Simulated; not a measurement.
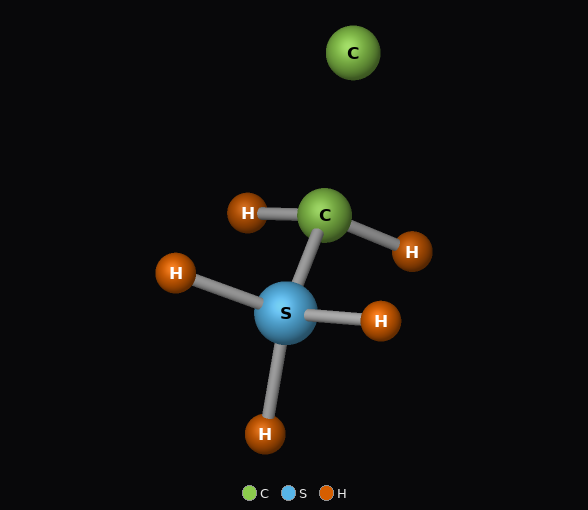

The structure as it stands in the input.

Input:

```yaml
crystal:
  periodic: [false, false, false]
  atoms:
    - {symbol: C, position_ang: [1.941576, -0.182263, 0.914755]}
    - {symbol: C, position_ang: [0.310310, -0.615625, 0.249779]}
    - {symbol: S, position_ang: [-0.452630, 0.577473, -0.307727]}
    - {symbol: H, position_ang: [-1.670615, 0.224285, -0.799022]}
    - {symbol: H, position_ang: [0.263566, 1.165614, -1.303092]}
    - {symbol: H, position_ang: [-0.630353, 1.512921, 0.663331]}
    - {symbol: H, position_ang: [0.415226, -1.365156, -0.547179]}
    - {symbol: H, position_ang: [-0.302361, -1.086378, 1.031425]}
basis:
  gaussian: {orbitals: def2-SVPD}
total_charge: -1
hamiltonian: {xc: pbe, dispersion: d4}
relax: {f_tol: 0.03, max_steps: 250}
```

It was started with:

```sh
dft run in.yaml --threads 2 --pin off --events-out ev --progress --plain --max-ram 4352MiB
```

Result (its end):

```
928 factors; their error is unknown
mean field -12978.68866434 eV, -476.9580111435 hartree, gradient 2.1e-5 eV, S^2 0.000000; 1 other end points of the search recorded, 0 dependent functions left out
the calculation of the forces begins
reference -12978.68871094 eV, -476.9580128560 hartree; 17, 17 occupied and 90, 90 virtual orbitals, 928 factors
Total energy: -12978.79483746 eV, -476.9619129335 hartree
Atom 0 at     1.388232     0.476456     0.676479 Å, force    -0.007886    -0.000658    -0.009963 eV/Å
Atom 1 at     0.640392    -0.114821    -0.270075 Å, force     0.018555     0.015102    -0.019184 eV/Å
Atom 2 at    -3.040053     0.214278    -0.438545 Å, force     0.001468    -0.022908    -0.010690 eV/Å
Atom 3 at    -3.174182    -1.076105    -0.869818 Å, force     0.001960     0.024089     0.009680 eV/Å
Atom 4 at     2.487152     0.382181     0.709261 Å, force    -0.011880    -0.002200     0.002397 eV/Å
Atom 5 at     0.920155     1.088623     1.464694 Å, force    -0.002586    -0.009679    -0.005994 eV/Å
Atom 6 at     1.122273    -0.722593    -1.056176 Å, force    -0.004661    -0.000672     0.011420 eV/Å
Atom 7 at    -0.469250    -0.017148    -0.313549 Å, force     0.005030    -0.003073     0.022334 eV/Å
Dipole moment:     1.587503    -0.097839     0.204967 e Å
```

The run behind this (8 atoms in its input) took 62 s (wall time) on 2 threads of Arm Neoverse V1. The host was shared, and the program was a development build.
